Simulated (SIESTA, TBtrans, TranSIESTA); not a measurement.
# Green-function transport: Ag(111) with the stacking steps - + -

Which level of theory is enough for the transmission of Ag(111) with the stacking steps - + -? The current runs along the third cell vector; the first and last atoms are layers of the leads.

Method: PBE, numerical atomic orbitals (DZP), PseudoDojo norm-conserving files converted to PSML; other levels are named step by step, in the first sound run; inputs show where later runs differ, in SIESTA 5.4.2, TranSIESTA 5.4.2 and TBtrans 5.4.2.

### 1. Set-up

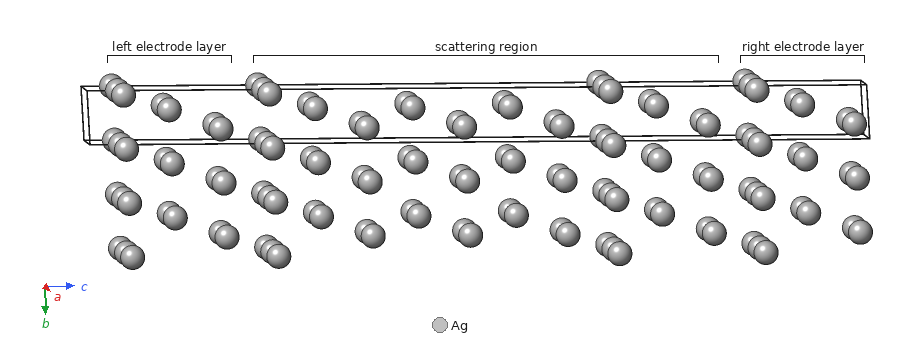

The cell as given, from the side, with the c axis across the page (silver light grey). 2×3×1 cells are drawn. Some periodic images of atoms are drawn too.

The cell holds 16 atoms: 16 Ag. Cell: a = 2.934 Å, b = 2.934 Å, c = 38.336 Å, α = 90.0°, β = 90.0°, γ = 60.0°. Regions: left electrode layer, 3 atoms (3 Ag); scattering region, 10 atoms (10 Ag); right electrode layer, 3 atoms (3 Ag). The structure's axis is c.

As a file:

```cif
data_structure
_symmetry_space_group_name_H-M 'P 1'
_symmetry_Int_Tables_number 1
_cell_length_a 2.9345
_cell_length_b 2.9345
_cell_length_c 38.3361
_cell_angle_alpha 90.000
_cell_angle_beta 90.000
_cell_angle_gamma 60.000
_cell_volume 285.89
loop_
_atom_site_label
_atom_site_type_symbol
_atom_site_fract_x
_atom_site_fract_y
_atom_site_fract_z
_atom_site_occupancy
Ag1 Ag 0.00000 0.00000 0.03125 1
Ag2 Ag 0.33333 0.33333 0.09375 1
Ag3 Ag 0.66667 0.66667 0.15625 1
Ag4 Ag 0.00000 0.00000 0.21875 1
Ag5 Ag 0.33333 0.33333 0.28125 1
Ag6 Ag 0.66667 0.66667 0.34375 1
Ag7 Ag 0.33333 0.33333 0.40625 1
Ag8 Ag 0.66667 0.66667 0.46875 1
Ag9 Ag 0.33333 0.33333 0.53125 1
Ag10 Ag 0.66667 0.66667 0.59375 1
Ag11 Ag 0.00000 0.00000 0.65625 1
Ag12 Ag 0.33333 0.33333 0.71875 1
Ag13 Ag 0.66667 0.66667 0.78125 1
Ag14 Ag 0.00000 0.00000 0.84375 1
Ag15 Ag 0.33333 0.33333 0.90625 1
Ag16 Ag 0.66667 0.66667 0.96875 1
```

### 2. Bulk run of the lead

First the electrode alone: a periodic run of one principal layer, saved for the self-energies. Its Fermi level is the reference for all that follows.

The input, ELEC.fdf:

```
SystemLabel ELEC
NumberOfAtoms 3
NumberOfSpecies 1
%block ChemicalSpeciesLabel
  1 47 Ag
%endblock ChemicalSpeciesLabel
LatticeConstant 1.0 Ang
%block LatticeVectors
  2.934493 0.000000 0.000000
  1.467247 2.541346 0.000000
  0.000000 0.000000 7.188011
%endblock LatticeVectors
AtomicCoordinatesFormat Ang
%block AtomicCoordinatesAndAtomicSpecies
  0.000000 0.000000 1.198002 1
  1.467247 0.847115 3.594005 1
  2.934493 1.694230 5.990009 1
%endblock AtomicCoordinatesAndAtomicSpecies
XC.Functional GGA
XC.Authors PBE
PAO.BasisSize DZP
PAO.EnergyShift 0.01 Ry
PAO.SplitNorm 0.15
Mesh.Cutoff 300 Ry
ElectronicTemperature 300 K
Spin non-polarized
MaxSCFIterations 200
SCF.MustConverge true
SCF.DM.Tolerance 0.0001
SCF.H.Tolerance 0.001 eV
SCF.Mixer.Method Pulay
SCF.Mixer.Weight 0.05
SCF.Mixer.History 10
WriteMullikenPop 1
%block kgrid.MonkhorstPack
  10 0 0 0.0
  0 10 0 0.0
  0 0 14 0.0
%endblock kgrid.MonkhorstPack
Diag.ParallelOverK true
TS.HS.Save true
TS.DE.Save true
```

Launch:

```console
$ OMP_NUM_THREADS=1 mpirun -n 4 siesta ELEC.fdf > dzp.lead.out
```

Output:

```text
[set-up: chosen lines alone; mixer, timer, moment and ruler lines and repeats of a warning are left out throughout]
                           *  WELCOME TO SIESTA  *
reinit: Reading from file ELEC.fdf
reinit: System Label: ELEC
Semicore shell(s) with  8 electrons included in the valence for Ag
%block PAO.Basis                 # Define Basis set
# WARNING: This information might be incomplete!
Ag                    5                    # Species label, number of l-shells
 n=4   0   1                         # n, l, Nzeta
   2.481
   1.000
 n=5   0   2                         # n, l, Nzeta
   6.899      5.057
   1.000      1.000
 n=4   1   1                         # n, l, Nzeta
   2.799
   1.000
 n=5   1   1                         # n, l, Nzeta
   6.899
   1.000
 n=4   2   2                         # n, l, Nzeta
   4.369      2.859
   1.000      1.000
%endblock PAO.Basis
siesta: System type = bulk
initatomlists: Number of atoms, orbitals, and projectors:      3    57    54
redata: Spin configuration                          = none
redata: Mesh Cutoff                                 =   300.0000 Ry
redata: Max. number of SCF Iter                     =      200
Total number of electrons:    57.000000
siesta: k-grid: Number of k-points = 760
Attempting to read DM from file... Failed...
InitMesh: MESH = 30 x 30 x 80 = 72000
InitMesh: Mesh cutoff (required, used) =   300.000   342.345 Ry
[...]
iscf     Eharris(eV)        E_KS(eV)     FreeEng(eV)     dDmax    Ef(eV) dHmax(eV)
   scf:    1   -12609.992095   -12638.371466   -12638.375308  1.349223 -0.303037 13.182233
   scf:    2   -12645.039118   -12641.787698   -12641.791225  0.179071 -0.604562 11.370322
   scf:    3   -12655.484517   -12651.381116   -12651.382944  0.856052 -1.965038  0.532763
   scf:    4   -12651.155062   -12651.314077   -12651.316139  0.082569 -2.120808  0.960460
   scf:    5   -12651.437263   -12651.393599   -12651.395409  0.107363 -2.164997  0.157018
   scf:    6   -12651.392949   -12651.394383   -12651.396178  0.011278 -2.122913  0.090804
   scf:    7   -12651.394932   -12651.394672   -12651.396470  0.001655 -2.125541  0.065088
   scf:    8   -12651.394975   -12651.394832   -12651.396634  0.001727 -2.126657  0.045880
   scf:    9   -12651.395044   -12651.394978   -12651.396785  0.002716 -2.131169  0.002835
mix: Pulay -- inversion failed, > SVD [rank/size] 3 / 8
   scf:   10   -12651.394978   -12651.394978   -12651.396786  0.000058 -2.131390  0.001565
   scf:   11   -12651.394978   -12651.394978   -12651.396786  0.000017 -2.131394  0.001403
   scf:   12   -12651.394978   -12651.394978   -12651.396786  0.000023 -2.131377  0.001294
   scf:   13   -12651.394978   -12651.394978   -12651.396786  0.000130 -2.131423  0.000028
   scf:   14   -12651.394978   -12651.394978   -12651.396786  0.000000 -2.131423  0.000027
SCF Convergence by DM+H criterion
max |DM_out - DM_in|         :     0.0000003098
max |H_out - H_in|      (eV) :     0.0000267198
SCF cycle converged after 14 iterations
[...]
siesta: E_KS(eV) =           -12651.3950
[...]
Max    0.001372    constrained
[...]
siesta: Final energy (eV):
siesta:  Band Struct. =   -1807.171453
siesta:       Kinetic =    4323.185322
siesta:       Hartree =    2980.725958
siesta:         Edftu =       0.000000
siesta:       Eso     =       0.000000
siesta:    Ext. field =       0.000000
siesta:         Exch. =   -1786.315010
siesta:         Corr. =    -103.403201
siesta:     Bulk bias =       0.000000
siesta:   Exch.-corr. =   -1889.718211
siesta:  Ion-electron =  -10510.199583
siesta:       Ion-ion =   -7555.388464
siesta:       Ekinion =       0.000000
siesta: D3 dispersion =       0.000000
siesta:         Total =  -12651.394978
siesta:         Fermi =      -2.131423
[...]
WARNING: BASIS_ENTHALPY and BASIS_HARRIS_ENTHALPY files are deprecated. They will be removed in future releases.
[...]
Mulliken Atomic Populations:
Atom #   charge [q] valence [e]  Species
     1     0.000044   18.999956  Ag
     2    -0.000089   19.000089  Ag
     3     0.000044   18.999956  Ag
--------------------
 Total     0.000000
[...]
Job completed
Job completed
```

Run time: 9.9 s. Hardware: 4 MPI ranks of Arm Neoverse V2, shared host; peak memory 0.66 GiB.

This step gave:

- free energy: -12651.3968 eV
- Fermi energy: -2.131 eV
- orbitals: 57
- largest coupling past the next principal layer: 0 eV

SIESTA lists orbital radii in bohr. The longest on the lead's atoms, 6.90 bohr, is 3.65 Å, so two such orbitals overlap up to 7.30 Å; the nearest atoms of layers two apart are 9.73 Å apart. The projectors of the pseudopotentials let the Hamiltonian reach a little farther than the overlap.

A principal layer may touch only the next one. The stored Hamiltonian has no element past the next layer.

(Continued in part 2 of 5.)

[Logs are printed without paths, hosts, clocks, repeated set-up lines and the standing remarks that a program may print on its own settings, such as how far it seeks lower states.]

[Hosts, paths, dates, database ids (printed as entryN), source tags and the programs' standing remarks are cut or masked in the printed files.]

[The hand estimate by Mott's formula is printed only where it lies within 25 % of the full integral.]
